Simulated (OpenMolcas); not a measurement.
Excited-state calculation of PF$_{3}$ (part 1 of 2)

PF$_{3}$, SMILES FP(F)F, computed with FCI/STO-3G, RHF (OpenMolcas 26.06).

The run did not end well. The geometry comes from this level: PBE0-D4/def2-TZVP.

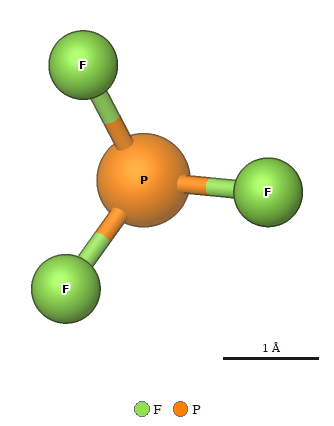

Figure 1. The structure (ball-and-stick view, seen at a tilt).

Input
```
&GATEWAY
BASLIB=$CurrDir
COORD
4
angstrom
F        0.834400      -0.663200       0.874500
P       -0.297500       0.314600       0.392300
F       -1.061900      -0.696500      -0.536900
F        0.525000       1.045200      -0.730000
BASIS=STO-3G
GROUP=NoSym
&SEWARD
&RASSCF
FILEORB=$CurrDir/step1.ScfOrb
SPIN=1
NACTEL=26 0 0
INACTIVE=8
RAS2=16
CIROOT=4 4 1
ORBLISTING=Nothing
CIONLY
&RASSI
NROFJOBIPHS=1 all
```

Run as:
```bash
export MOLCAS_MEM=1860
pymolcas step3.input > step3.log
```

The program's output
```
--- Start Module: gateway ---

                                              &GATEWAY

                       available to each process: 1.9 GB of memory, 1 thread

 Basis Set     1 Label: F.STO-3G
 Basis set is read from library:.
 basistype.tbl is not found

 Basis Set     2 Label: P.STO-3G
 Basis set is read from library:.
 basistype.tbl is not found

 Basis Set     3 Label: F.STO-3G
 Basis set is read from library:.
 basistype.tbl is not found

++    Symmetry information:
      ---------------------

                    Character Table for C1

                             E
                    a        1  x, y, xy, Rz, z, xz, Ry, yz, Rx, I
--

++    Basis set information:
      ----------------------

      Basis set label: F.STO-3G.........

      Electronic valence basis set:
      ------------------
      Associated Effective Charge   9.000000 au
      Associated Actual Charge      9.000000 au
      Nuclear Model: Point charge

      Shell  nPrim  nBasis  Cartesian Spherical Contaminant
         s       6       2        X
         p       3       1        X

      Basis set label: P.STO-3G.........

      Electronic valence basis set:
      ------------------
      Associated Effective Charge  15.000000 au
      Associated Actual Charge     15.000000 au
      Nuclear Model: Point charge

      Shell  nPrim  nBasis  Cartesian Spherical Contaminant
         s       9       3        X
         p       6       2        X

      Basis set label: F.STO-3G.........

      Electronic valence basis set:
      ------------------
      Associated Effective Charge   9.000000 au
      Associated Actual Charge      9.000000 au
      Nuclear Model: Point charge

      Shell  nPrim  nBasis  Cartesian Spherical Contaminant
         s       6       2        X
         p       3       1        X
--

++    Molecular structure info:
      -------------------------

                    ************************************************
                    **** Cartesian Coordinates / bohr, angstrom ****
                    ************************************************

     Center  Label                x              y              z                     x              y              z
        1      F1               1.576787      -1.253266       1.652565              0.834400      -0.663200       0.874500
        2      P2              -0.562194       0.594508       0.741340             -0.297500       0.314600       0.392300
        3      F3              -2.006700      -1.316194      -1.014594             -1.061900      -0.696500      -0.536900
        4      F4               0.992106       1.975142      -1.379500              0.525000       1.045200      -0.730000

                    ***************************************
                    *    InterNuclear Distances / bohr    *
                    ***************************************

               1 F1            2 P2            3 F3            4 F4
    1 F1       0.000000
    2 P2       2.969822        0.000000
    3 F3       4.467559        2.969964        0.000000
    4 F4       4.467426        2.969841        4.467537        0.000000

                    *******************************************
                    *    InterNuclear Distances / angstrom    *
                    *******************************************

               1 F1            2 P2            3 F3            4 F4
    1 F1       0.000000
    2 P2       1.571562        0.000000
    3 F3       2.364130        1.571637        0.000000
    4 F4       2.364060        1.571572        2.364119        0.000000

                    **************************************
                    *    Valence Bond Angles / degree    *
                    **************************************
                          Atom centers                 Phi
                      1 F1       2 P2       3 F3        97.55
                      1 F1       2 P2       4 F4        97.55
                      3 F3       2 P2       4 F4        97.55
--

            Nuclear Potential Energy            190.76209246 au

--- Stop Module: gateway /rc=_RC_ALL_IS_WELL_ ---

--- Start Module: seward ---

                                              &SEWARD

                       available to each process: 1.9 GB of memory, 1 thread

               SEWARD will generate:
                  Multipole Moment integrals up to order  2
                  Kinetic Energy integrals
                  Nuclear Attraction integrals (point charge)
                  One-Electron Hamiltonian integrals
                  Velocity integrals
                  Orbital angular momentum around ( -0.0765   0.0810   0.1009 )
                  Velocity quadrupole around ( -0.0765   0.0810   0.1009 )
                  Two-Electron Repulsion integrals

                   Integrals are discarded if absolute value <: 1.00E-14
                   Integral cutoff threshold is set to       <: 1.00E-16

            Nuclear Potential Energy            190.76209246 au

      Basis set specifications :
      Symmetry species         a
      Basis functions           24

--- Stop Module: seward /rc=_RC_ALL_IS_WELL_ ---

--- Start Module: rasscf ---

                                              &RASSCF

                       available to each process: 1.9 GB of memory, 1 thread

      Header of the ONEINT file:
      --------------------------

      OrdInt status: non-squared

      Cartesian coordinates in angstrom:
      -----------------------------------------------------
      No.  Label        X            Y            Z
      -----------------------------------------------------
       1   F1         0.83440000  -0.66320000   0.87450000
       2   P2        -0.29750000   0.31460000   0.39230000
       3   F3        -1.06190000  -0.69650000  -0.53690000
       4   F4         0.52500000   1.04520000  -0.73000000
      -----------------------------------------------------
      Nuclear repulsion energy =  190.76209246

++    Wave function specifications:
      -----------------------------

      Number of closed shell electrons          16
      Number of electrons in active shells      26
      Max number of holes in RAS1 space          0
      Max nr of electrons in RAS3 space          0
      Number of inactive orbitals                8
      Number of active orbitals                 16
      Number of secondary orbitals               0
      Spin quantum number                      0.0
      State symmetry                             1
--

++    Orbital specifications:
      -----------------------

      Symmetry species                           1
                                                 a
      Frozen orbitals                            0
      Inactive orbitals                          8
      Active orbitals                           16
      RAS1 orbitals                              0
      RAS2 orbitals                             16
      RAS3 orbitals                              0
      Secondary orbitals                         0
      Deleted orbitals                           0
      Number of basis functions                 24
--

++    CI expansion specifications:
      ----------------------------

      Number of CSFs                         95200
      Number of spin combinations           157080
      Number of determinants                313600
      Number of root(s) required                 4
      Root chosen for geometry opt.              4
      CI roots used                              1     2     3     4
      weights                                0.250 0.250 0.250 0.250
      highest root included in the CI            4
      max. size of the explicit Hamiltonian    200
--

++    Optimization specifications:
      ----------------------------

      RASSCF algorithm: Conventional
      Maximum number of macro iterations       200
      Maximum number of SX iterations          100
      Threshold for RASSCF energy            1.000E-08
      Threshold for max MO rotation          1.000E-01
      Threshold for max BLB element          1.000E-04
      Level shift parameter                  5.000E-01
      Make Quasi-Newton update
--

      The MO-coefficients are taken from the file:
      step1.ScfOrb
      Title: SCF orbitals

      Total molecular charge    0.00

      ************************************************************************************************************************
      *                                            Wave function control section                                             *
      ************************************************************************************************************************

                                         CASCI only, no orbital optimization will be done.
                                         -------------------------------------------------

          iter iter root      energy       change     param      element    value   shift minimum  type update hh:mm:ss
 Nr of preliminary CI iterations:  34
        1   1    0    0  -630.82613099    0.00E+00   0.00E+00    8  24 1 -1.69E-02*  0.00   0.00    SX    NO    0:07:34

      ************************************************************************************************************************
                                                      Wave function printout:
                       occupation of active orbitals, and spin coupling of open shells (u,d: Spin up or down)
      ************************************************************************************************************************

      Note: transformation to natural orbitals
      has been made, which may change the order of the CSFs.

      printout of CI-coefficients larger than  0.05 for root  1
      energy=    -631.121076
      conf/sym  1111111111111111     Coeff  Weight
             1  2222222222222000  -0.96279 0.92697
             7  2222222222220200   0.05806 0.00337
            92  2222222222220020   0.05806 0.00337

      printout of CI-coefficients larger than  0.05 for root  2
      energy=    -630.740209
      conf/sym  1111111111111111     Coeff  Weight
             2  222222222222ud00   0.82322 0.67770
             3  22222222222u2d00   0.16782 0.02816
             4  2222222222u22d00  -0.10393 0.01080
             6  22222222u2222d00   0.06899 0.00476
            11  22222222u222d200   0.06764 0.00457
            22  222222222222u0d0   0.05307 0.00282
            23  22222222222u20d0   0.10399 0.01081
            24  2222222222u220d0   0.16752 0.02806
            25  222222222u2220d0   0.10237 0.01048
           198  22222222222u200d   0.16835 0.02834
           201  22222222u222200d   0.16817 0.02828
           210  22222222u22d2u0d  -0.05466 0.00299
          1183  2222222u222220d0   0.06863 0.00471
          1184  2222222u2222dud0  -0.05381 0.00290
          2185  222222u222222d00   0.21437 0.04595
          3205  22222u222222udd0  -0.05168 0.00267
```

The OpenMolcas run behind this (4 atoms in its input) was stopped at its time limit after 26 min of wall time on one thread of Arm Neoverse V2. The host was shared with other jobs.
